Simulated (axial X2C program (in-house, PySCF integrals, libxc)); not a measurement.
## Relativistic diatomic calculation, with input and output: AtCa

AtCa, single determinant with M_S = 1/2 and |Λ| = 0. Computed at this level: B97-3, spin-free X2C-1e, At dyall-cv3z, Ca dyall-cv3z (cores contracted) (axial X2C program (in-house, PySCF integrals, libxc)).

Input:
```
{"zs": [85, 20], "q": 0, "bas": ["dyall-cv3z", "dyall-cv3z"], "levels": ["PBE0", "HF", "B97-3"], "cc": true, "r0": 3.18, "thr": -1.0, "nmax": 90, "npts": 10, "nst": 2, "ntry": 6}
```

The line is the task of a batch: nuclear charges, charge, bases, the levels to run, a first guess of the distance and further settings. This report covers B97-3 without spin-orbit coupling. The log is that of the reference distance 2.939 Å.

The run was one of a batch that the task file lists, launched with:
```bash
python <driver script> task.json out
```

The program's output:
```
spin-free X2C-1e  B97-3
basis functions 253  fitting functions 1161  grid points 5804
iter        total energy     max residual
   1     -23553.798799731     1.32e-01
   2     -23553.799980224     3.45e-03
   3     -23553.800121952     2.69e-02
   4     -23553.800258372     8.95e-03
   5     -23553.800350240     8.56e-03
   6     -23553.800382522     1.07e-02
   7     -23553.800411761     3.57e-03
   8     -23553.800417159     1.51e-03
   9     -23553.800418747     1.00e-03
  10     -23553.800418912     5.59e-05
  11     -23553.800418926     3.83e-05
  12     -23553.800418927     6.65e-06
converged
one-electron -32767.72080051  Coulomb 9364.78010694  exact exchange -121.26217063  xc functional -335.68848993  nuclear repulsion 306.09093520
```

The points of the curve:

| R (Å) | E (hartree) | dipole (D; origin at the first atom, positive when the second is positive) | highest filled (eV) | lowest empty (eV) |
| --- | --- | --- | --- | --- |
| 2.763 | −23553.796906 | 3.30 | −4.29 | −3.93 |
| 2.851 | −23553.799682 | 3.67 | −4.38 | −3.98 |
| 2.939 | −23553.800419 | 4.05 | −4.47 | −4.03 |
| 3.042 | −23553.799386 | 4.53 | −4.57 | −4.06 |
| 3.145 | −23553.796870 | 5.01 | −4.66 | −4.08 |
| 3.277 | −23553.792213 | 5.66 | −4.79 | −4.08 |

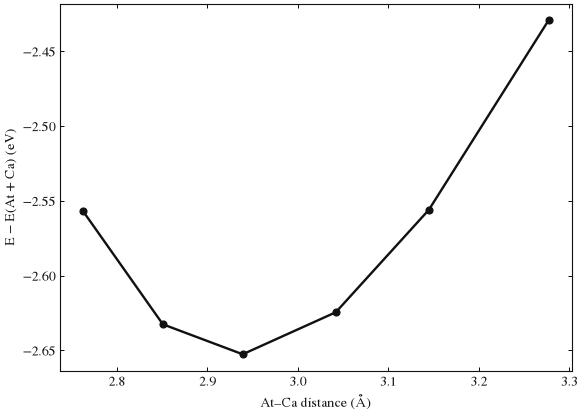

*Energy at 6 bond lengths, for one set of occupations held fixed; the line joins the points.*

A polynomial of degree 4 through 6 points gives rₑ = 2.933 Å, ωₑ = 209.7 cm⁻¹, ωₑxₑ = 0.56 cm⁻¹ and Bₑ = 0.05835 cm⁻¹. The minimum lies 2.65 eV below At + Ca, each computed as one determinant at the same level.

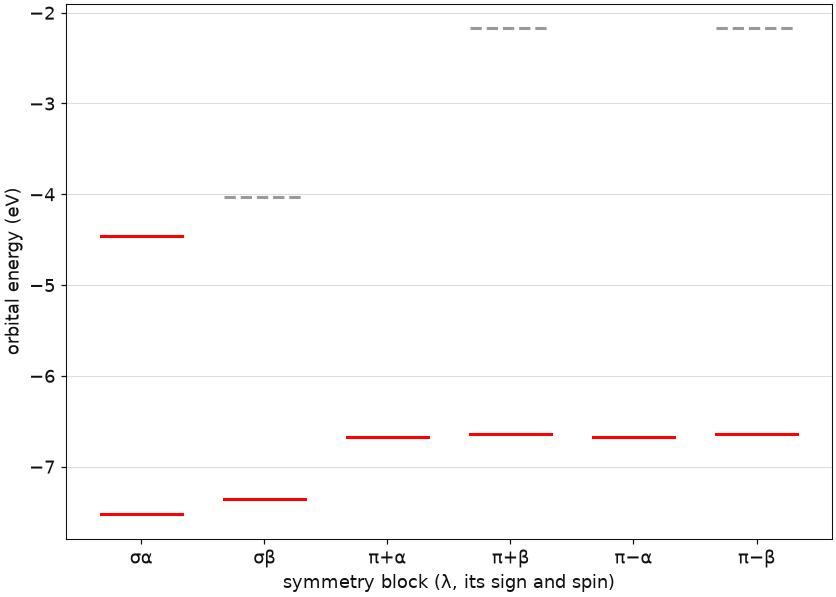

*Orbital energies near the frontier at 2.94 Å, filled (solid) and empty (dashed); a label such as π−α means λ = −1 and α spin.*

The highest filled orbital (σα; 70 % Ca s, 20 % Ca p) lies at −4.47 eV, the lowest empty one (σβ; 64 % Ca s, 28 % Ca p) at −4.03 eV.

Results in brief:

| quantity | value |
| --- | --- |
| outcome | converged |
| bond length rₑ | 2.933 Å |
| ωₑ | 209.7 cm⁻¹ |
| energy at the minimum | −23553.80043 hartree |
| depth below the fragments | 2.65 eV |
| largest ⟨S²⟩ along the curve | 0.75 |
| hardware | 1 thread of Arm Neoverse V1, 24 GiB of memory available, shared host |
| wall time | 12 s |
| peak memory | 0.72 GiB |

Remarks:

Caveats: 6 of the 10 points asked for were kept.
